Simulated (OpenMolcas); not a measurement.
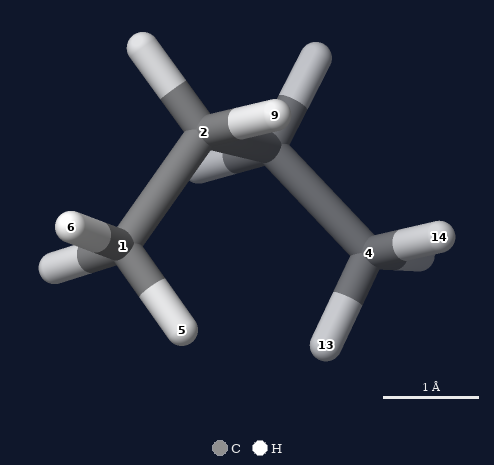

*The structure (stick view, seen at a tilt; atoms are numbered from 1 in the order of the input).*

Bond lengths as drawn: C–C 1.52 to 1.53 Å and C–H 1.09 Å.

## Single-point calculation, with input and output: C4H10 (part 1 of 2)

- system: C4H10
- method: HF/ANO-S-MB, RHF (OpenMolcas 26.06)

The geometry comes from this level: GFN2-xTB.

## Input file
```
* C4H10 Hartree-Fock

&GATEWAY
 Coord
 14
 angstrom
 C       -0.840060       0.798600       1.166040
 C        0.293460      -0.198660       0.950740
 C        0.899490      -0.127090      -0.450870
 C       -0.070780      -0.550460      -1.547530
 H       -1.692150       0.564060       0.533810
 H       -1.171290       0.774820       2.201930
 H       -0.506400       1.808490       0.935890
 H        1.081350       0.000780       1.680830
 H       -0.075860      -1.210560       1.131930
 H        1.776040      -0.779100      -0.484570
 H        1.240720       0.892810      -0.643140
 H        0.430690      -0.556760      -2.512950
 H       -0.912750       0.133640      -1.609150
 H       -0.452460      -1.550580      -1.352980
 Basis=ANO-S-MB
 Group=NoSym

&SEWARD

&SCF
 PrOrbitals=0
```

Hardware: 1 thread of Arm Neoverse V1, 24 GiB of memory available, shared host.

Launch command:
```bash
export MOLCAS_MEM=1860
pymolcas step1.inp > step1.log
```

## Output
```
--- Start Module: gateway ---

                                              &GATEWAY

                       available to each process: 1.9 GB of memory, 1 thread

++    Symmetry information:
      ---------------------

                    Character Table for C1

                             E
                    a        1  x, y, xy, Rz, z, xz, Ry, yz, Rx, I
--

++    Basis set information:
      ----------------------

      Basis set label: C.ANO-S...2S1P.

      Electronic valence basis set:
      ------------------
      Associated Effective Charge   6.000000 au
      Associated Actual Charge      6.000000 au
      Nuclear Model: Point charge

      Shell  nPrim  nBasis  Cartesian Spherical Contaminant
         s      10       2        X
         p       6       1        X

      Basis set label: H.ANO-S...1S.

      Electronic valence basis set:
      ------------------
      Associated Effective Charge   1.000000 au
      Associated Actual Charge      1.000000 au
      Nuclear Model: Point charge

      Shell  nPrim  nBasis  Cartesian Spherical Contaminant
         s       7       1        X
--

++    Molecular structure info:
      -------------------------

                    ************************************************
                    **** Cartesian Coordinates / bohr, angstrom ****
                    ************************************************

     Center  Label                x              y              z                     x              y              z
        1      C1              -1.587483       1.509135       2.203496             -0.840060       0.798600       1.166040
        2      C2               0.554559      -0.375413       1.796638              0.293460      -0.198660       0.950740
        3      C3               1.699790      -0.240165      -0.852021              0.899490      -0.127090      -0.450870
        4      C4              -0.133755      -1.040219      -2.924408             -0.070780      -0.550460      -1.547530
        5      H5              -3.197700       1.065919       1.008755             -1.692150       0.564060       0.533810
        6      H6              -2.213417       1.464198       4.161045             -1.171290       0.774820       2.201930
        7      H7              -0.956957       3.417551       1.768576             -0.506400       1.808490       0.935890
        8      H8               2.043455       0.001474       3.176308              1.081350       0.000780       1.680830
        9      H9              -0.143355      -2.287627       2.139038             -0.075860      -1.210560       1.131930
       10      H10              3.356229      -1.472286      -0.915705              1.776040      -0.779100      -0.484570
       11      H11              2.344621       1.687166      -1.215358              1.240720       0.892810      -0.643140
       12      H12              0.813886      -1.052124      -4.748787              0.430690      -0.556760      -2.512950
       13      H13             -1.724848       0.252543      -3.040853             -0.912750       0.133640      -1.609150
       14      H14             -0.855025      -2.930172      -2.556762             -0.452460      -1.550580      -1.352980

                    ***************************************
                    *    InterNuclear Distances / bohr    *
                    ***************************************

               1 C1            2 C2            3 C3            4 C4            5 H5            6 H6
    1 C1       0.000000
    2 C2       2.881909        0.000000
    3 C3       4.816887        2.888813        0.000000
    4 C4       5.908294        4.817055        2.880410        0.000000
    5 H5       2.053447        4.096053        5.399421        5.412333        0.000000
    6 H6       2.055677        4.078759        6.583986        7.797483        3.326315        0.000000
    7 H7       2.056397        4.083141        5.225392        6.524835        3.335930        3.334395
    8 H8       4.050077        2.064545        4.050177        6.560801        5.770705        4.607627
    9 H9       4.062643        2.064191        4.066413        5.214844        4.674702        4.738128
   10 H10      6.561904        4.050838        2.065422        4.049884        7.286976        8.088095
   11 H11      5.213608        4.065794        2.064565        4.062244        6.004161        7.052031
   12 H12      7.788509        6.585422        4.077854        2.055851        7.329954        9.740716
   13 H13      5.394543        5.384361        4.094128        2.053380        4.385225        7.319435
   14 H14      6.550114        5.240783        4.082812        2.056044        5.845491        8.141537

               7 H7            8 H8            9 H9           10 H10          11 H11          12 H12
    7 H7       0.000000
    8 H8       4.759597        0.000000
    9 H9       5.774794        3.331374        0.000000
   10 H10      7.051201        4.543117        4.716282        0.000000
   11 H11      4.774779        4.713703        5.765499        3.330958        0.000000
   12 H12      8.098759        8.088823        7.062925        4.618719        4.725672        0.000000
   13 H13      5.808402        7.274355        5.982044        5.771363        4.685205        3.326314
   14 H14      7.681960        7.061432        4.792689        4.749017        5.775544        3.334262

              13 H13          14 H14
   13 H13      0.000000
   14 H14      3.334757        0.000000

                    *******************************************
                    *    InterNuclear Distances / angstrom    *
                    *******************************************

               1 C1            2 C2            3 C3            4 C4            5 H5            6 H6
    1 C1       0.000000
    2 C2       1.525041        0.000000
    3 C3       2.548987        1.528694        0.000000
    4 C4       3.126534        2.549076        1.524247        0.000000
    5 H5       1.086638        2.167538        2.857251        2.864083        0.000000
    6 H6       1.087817        2.158387        3.484095        4.126250        1.760210        0.000000
    7 H7       1.088198        2.160705        2.765158        3.452794        1.765298        1.764486
    8 H8       2.143208        1.092510        2.143261        3.471826        3.053726        2.438251
    9 H9       2.149858        1.092323        2.151853        2.759577        2.473746        2.507309
   10 H10      3.472410        2.143611        1.092974        2.143106        3.856101        4.280035
   11 H11      2.758922        2.151525        1.092521        2.149647        3.177265        3.731774
   12 H12      4.121501        3.484855        2.157907        1.087910        3.878844        5.154565
   13 H13      2.854669        2.849281        2.166519        1.086602        2.320561        3.873278
   14 H14      3.466171        2.773303        2.160531        1.088012        3.093301        4.308316

               7 H7            8 H8            9 H9           10 H10          11 H11          12 H12
    7 H7       0.000000
    8 H8       2.518671        0.000000
    9 H9       3.055889        1.762887        0.000000
   10 H10      3.731335        2.404114        2.495749        0.000000
   11 H11      2.526704        2.494384        3.050971        1.762667        0.000000
   12 H12      4.285679        4.280421        3.737539        2.444121        2.500718        0.000000
   13 H13      3.073674        3.849423        3.165561        3.054074        2.479304        1.760210
   14 H14      4.065118        3.736749        2.536182        2.513072        3.056286        1.764416

              13 H13          14 H14
   13 H13      0.000000
   14 H14      1.764678        0.000000

                    **************************************
                    *    Valence Bond Angles / degree    *
                    **************************************
                          Atom centers                 Phi
                      2 C2       1 C1       5 H5       111.07
                      2 C2       1 C1       6 H6       110.27
                      2 C2       1 C1       7 H7       110.43
                      5 H5       1 C1       6 H6       108.09
                      5 H5       1 C1       7 H7       108.52
                      6 H6       1 C1       7 H7       108.36
                      1 C1       2 C2       3 C3       113.17
                      1 C1       2 C2       8 H8       108.80
                      1 C1       2 C2       9 H9       109.33
                      3 C3       2 C2       8 H8       108.56
                      3 C3       2 C2       9 H9       109.24
                      8 H8       2 C2       9 H9       107.58
                      2 C2       3 C3       4 C4       113.22
                      2 C2       3 C3      10 H10      108.56
                      2 C2       3 C3      11 H11      109.20
                      4 C4       3 C3      10 H10      108.82
                      4 C4       3 C3      11 H11      109.36
                     10 H10      3 C3      11 H11      107.52
                      3 C3       4 C4      12 H12      110.28
                      3 C3       4 C4      13 H13      111.05
                      3 C3       4 C4      14 H14      110.49
                     12 H12      4 C4      13 H13      108.09
                     12 H12      4 C4      14 H14      108.36
                     13 H13      4 C4      14 H14      108.48
```

The OpenMolcas run behind this (14 atoms in its input) took 2.4 s of wall time on one thread of Arm Neoverse V1. The machine was shared, so the time is rough.
